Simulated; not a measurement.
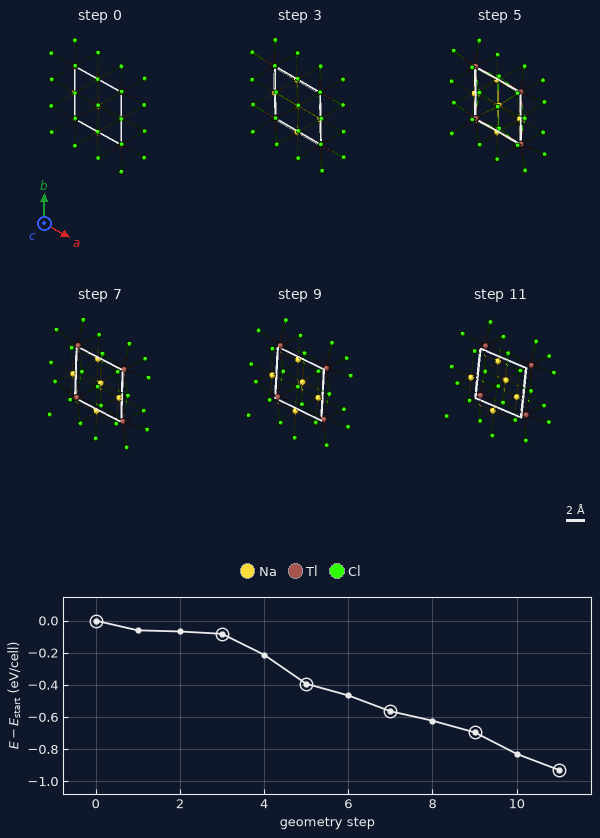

Frames of a relaxation of crystalline Na$_{3}$TlCl$_{4}$ (a generated structure, set up in P1) (coarse preliminary run), marked on the history of the run. The picture is a ball-and-stick view of the cell of the calculation, seen along the c axis.

Theory: DFT PBE, scalar-relativistic, plane waves, PAW. (plane-wave cutoff 420 eV; k-point mesh 4 × 4 × 4; occupations gaussian; smearing width 0.1 eV; no spin polarisation; cell and atoms relaxed; force threshold 0.025 eV/Å; at most 60 steps)

Q: What happens along the run?

A: The run was cut off at its time limit before the relaxation converged, so the last structure is only a point on the way. Over 11 geometry steps the energy falls by 0.929 eV per cell of the calculation. The largest force component goes from 0.12 to 0.097 eV/Å. The pressure goes from −0.83 to 0.10 GPa. A Na atom moves most relative to the cell: 1.03 Å along [−1 −1 0]. Largest moves by element: Na 1.03 Å, Cl 0.97 Å, Tl 0.79 Å. The drawn cell changes as follows: a 6.425 → 6.111 Å (−4.9 %), b 6.384 → 6.155 Å (−3.6 %), c 6.496 → 7.091 Å (+9.2 %), α 111.0° → 113.9°, β 110.7° → 112.4°, γ 107.4° → 95.1°; the volume changes by +6.2 %. Some distances before and after: Cl–Na 3.162 → 5.031 Å, Cl–Na 3.143 → 4.811 Å, Cl–Na 3.377 → 5.009 Å, Cl–Na 3.216 → 4.847 Å. Bonds break: Cl–Na (3.14 → 4.81 Å), Cl–Na (3.16 → 5.03 Å), Cl–Na (3.22 → 4.85 Å). Among the angles between lasting bonds that change: Cl–Na–Cl 110.6° → 179.1°, Na–Cl–Na 108.3° → 168.9°, Cl–Na–Cl 108.4° → 168.3°. The space group stays P1 (No. 1). Cost: 9.6 min on 1 thread of Arm Neoverse N1 (shared host), peak memory 0.62 GiB. From step 0 to 3: a Cl atom moves most (0.12 Å), volume −4.2 %, energy −82.0 meV per cell of the calculation. From step 3 to 5: Cl atoms move most (0.39 Å), volume +0.5 %, energy −0.311 eV per cell of the calculation. From step 5 to 7: Na and Cl atoms move most (0.28 Å), volume +5.5 %, energy −0.171 eV per cell of the calculation. From step 7 to 9: a Na atom moves most (0.24 Å), volume +2.1 %, energy −0.131 eV per cell of the calculation. From step 9 to 11: Na and Tl atoms move most (0.39 Å), volume +2.4 %, energy −0.234 eV per cell of the calculation.

```tsv
step	E − E(0), meV/atom	largest force component, eV/Å	pressure, GPa	volume, Å³/atom
0	0.00	0.1240	-0.83	25.418
1	-7.54	0.0346	-0.37	24.835
2	-8.43	0.0304	0.01	24.424
3	-10.25	0.0800	0.10	24.344
4	-26.52	0.1765	0.44	24.140
5	-49.09	0.1394	0.50	24.459
6	-58.18	0.1714	0.56	25.248
7	-70.46	0.1275	0.31	25.810
8	-77.85	0.1641	0.06	26.339
9	-86.86	0.1847	0.28	26.365
10	-103.65	0.1180	0.05	26.805
11	-116.14	0.0966	0.10	26.991
```
